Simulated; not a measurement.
# Single-point calculation, with input and output: C$_{3}$H$_{7}$I (charge −1)

System: C$_{3}$H$_{7}$I, charge −1, multiplicity 2.
Method: HF/def2-TZVP, UHF, core potentials def2-TZVP.

The geometry is that of the parent species in another charge or spin state. The geometry comes from this level: PBE0-D4/def2-TZVP.

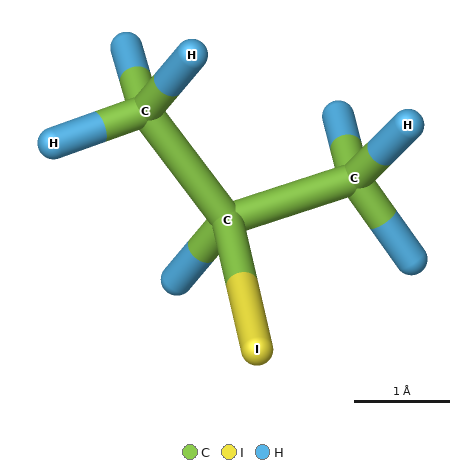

The input geometry (stick view, seen at a tilt). Bond lengths as drawn: C–C 1.51 Å, C–H 1.09 to 1.10 Å and C–I 2.17 Å.

Input
```yaml
crystal:
  periodic: [false, false, false]
  atoms:
    - {symbol: C, position_ang: [0.022950, 0.884770, -0.949160]}
    - {symbol: C, position_ang: [-0.215340, -0.431700, -0.249690]}
    - {symbol: C, position_ang: [0.405800, -0.505470, 1.124320]}
    - {symbol: I, position_ang: [-2.350950, -0.794280, -0.098460]}
    - {symbol: H, position_ang: [-0.431200, 0.907630, -1.939900]}
    - {symbol: H, position_ang: [-0.378250, 1.717390, -0.367580]}
    - {symbol: H, position_ang: [1.101980, 1.039630, -1.062320]}
    - {symbol: H, position_ang: [0.115590, -1.264870, -0.869420]}
    - {symbol: H, position_ang: [0.017250, 0.281280, 1.774320]}
    - {symbol: H, position_ang: [0.222940, -1.467720, 1.602820]}
    - {symbol: H, position_ang: [1.489260, -0.366670, 1.035090]}
basis:
  gaussian: {orbitals: def2-TZVP, fitting: {mean_field: x2c-jfit}}
total_charge: -1
magnetization: {spin_polarized: true, initial_magnetization: 1}
hamiltonian: {xc: hf}
```

Run as:
```bash
dft run in.yaml --threads 1 --pin off --max-ram 3480MiB --events-out events.jsonl --progress --plain --runs-dir runs
```

The program's output
```
Functional definition: HF
  name "HF"
  exchange = exact_x
  correlation = 0
383 factors; integrals over basis functions are off by at most 3.1e0 eV
mean field evaluation 1: about -11248.7507 eV, gradient 1.8e1 eV
mean field evaluation 2: about -11250.6737 eV, gradient 6.8e0 eV
mean field evaluation 4: about -11250.9759 eV, gradient 1.0e0 eV
mean field evaluation 8: about -11251.0048 eV, gradient 2.3e-5 eV
mean field evaluation 16: about -11249.3641 eV, gradient 3.3e-1 eV
mean field -11251.00477295 eV, -413.4667992010 hartree, gradient 2.3e-5 eV, S^2 0.771325; 0 other end points of the search recorded, 0 dependent functions left out
reference -11251.00477295 eV, -413.4667992010 hartree; 26, 25 occupied and 159, 160 virtual orbitals, 383 factors
Total energy: -11251.00477295 eV, -413.4667992010 hartree
```

Summary

- outcome: converged
- total energy: −413.466799 hartree
- basis functions: 185
- ⟨S²⟩: 0.771
- SCF solution under orbital rotations: stable
- hardware: 1 thread of Arm Neoverse V2, 24 GiB of memory available, shared host
- wall time: 3.3 s
- peak memory: 0.23 GiB
